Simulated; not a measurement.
# Is the response still linear at 0.3 V/Å? 1T-CdCl2 5 layers, AA

The dipole of a slab grows in proportion to a weak field along its normal. Does the weak-field slope carry to a strong field?

How it was computed: unnamed code, plane waves with PAW datasets (the program's set soft_2), PBE-D3(BJ); atoms held at their relaxed places, 18 Å of vacuum, dipole correction, cell area 12.86 Å², 12×12 k-points, smearing 0.02585 eV. Without field the slab has a gap of 3.61 eV.

```
  run  field (V/Å)  dipole (e·Å)
run 1        −0.10      −0.14020
run 2         0.00       0.00000
run 3         0.10       0.14020
run 4         0.30             ?
```

**Question.** What value belongs in the row marked “?”, and how far can the other rows tell?

A least-squares line through the 3 rows shown has slope 1.402000 and intercept 0.000000; no row lies more than 0.00001 e·Å off it. A perfect conductor with that slope would be 180.95 × 1.40200 / 12.86 = 19.73 Å thick. At 0.30 it gives 1.402000 × 0.30 + 0.000000 = 0.42060 e·Å, beyond the rows fitted. Rounding and scatter of the rows alone allow about ±0.00001 e·Å there.

The run itself gives 0.42078 e·Å: a miss of +0.00018 e·Å. That is under 1 % of the induced dipole, so the response is still linear.

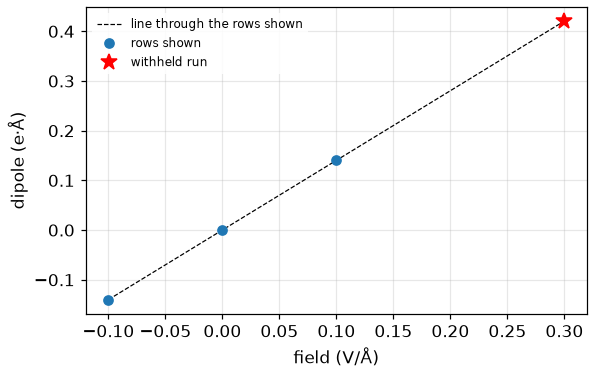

The fit and the withheld run.

**Limits.** Ions are held, so this is the electronic response. Of the series that stay linear within 1 %, this collection keeps about one in seven, and it keeps all that bend.

Measured cost of this study's runs, whether or not they are used above (PBE-D3(BJ), CdCl2, 15 atoms, k-mesh 12×12×1, cutoff 420 eV), all on 4 threads of Arm Neoverse N1, shared host:

| run | runs | wall time |
| --- | --- | --- |
| cell relaxation | 1 | 17 min |
| SCF, bands and DOS | 1 | 2.8 min |
| SCF and bands | 4 | 2.9 to 3.1 min each |

[Logs are printed without paths, hosts, clocks, repeated set-up lines and the standing remarks that a program may print on its own settings, such as how far it seeks lower states.]
